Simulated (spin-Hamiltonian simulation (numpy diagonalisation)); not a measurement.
# Ag²⁺: resonance fields against angle

Each point is a computed resonance of Ag²⁺ at 9.5 GHz for one direction of the field in the zx plane; larger points absorb more strongly. Spin S = 1/2; g = 2.0268, 2.0428 and 2.4865 along x, y and z. Nuclei are left out.

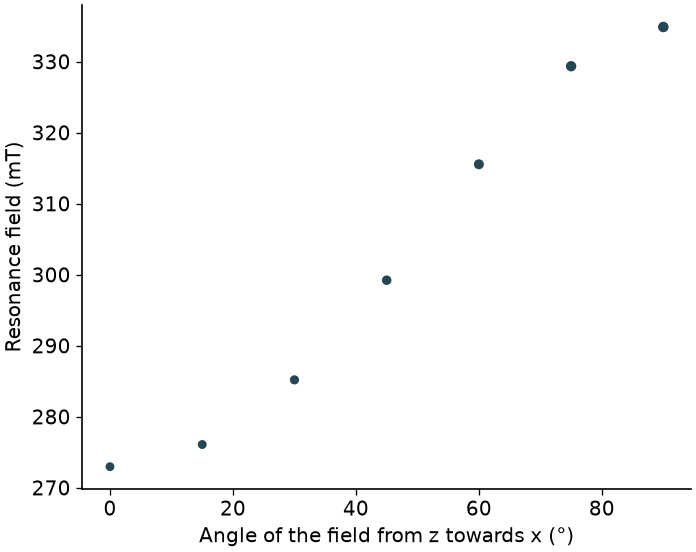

A spin 1/2 has one line at each angle. It sits at 273.0 mT with the field along z and at 334.9 mT along x, which gives g = 2.487 and 2.027 by hν = g μ_B B. In between g follows g² = gz² cos²θ + gx² sin²θ.
